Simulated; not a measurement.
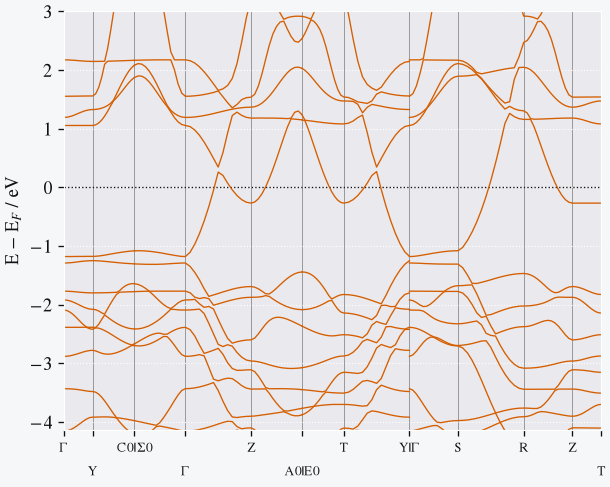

What does this figure show?

Band structure of ZrBr₃, space group Cmmm, 4 atoms in the cell. Level of theory: DFT PBE, scalar-relativistic, plane waves, PAW, no spin polarisation, 10×10×12 k mesh, 420 eV cutoff, Gaussian smearing of 0.1 eV. Energies are counted from the Fermi level.

A metal: 1 band crosses the Fermi level along this path. Bands cross the Fermi level on Γ–Z, Z–A0, E0–T, T–Y, S–R and R–Z, and not on Γ–Y, Y–C0, Σ0–Γ, Γ–S and Z–T. At S the nearest levels lie 1.08 eV below and 1.89 eV above the Fermi level.

The structure is an invented one, so it need not be a known or stable phase.

Timing: the PBE single point behind this (4 atoms in its input) took 2.1 min (wall time) on one thread of AMD EPYC 7B13 (Zen 3), with a peak memory of 1.3 GiB. The host was shared with other jobs. The program was a development build.
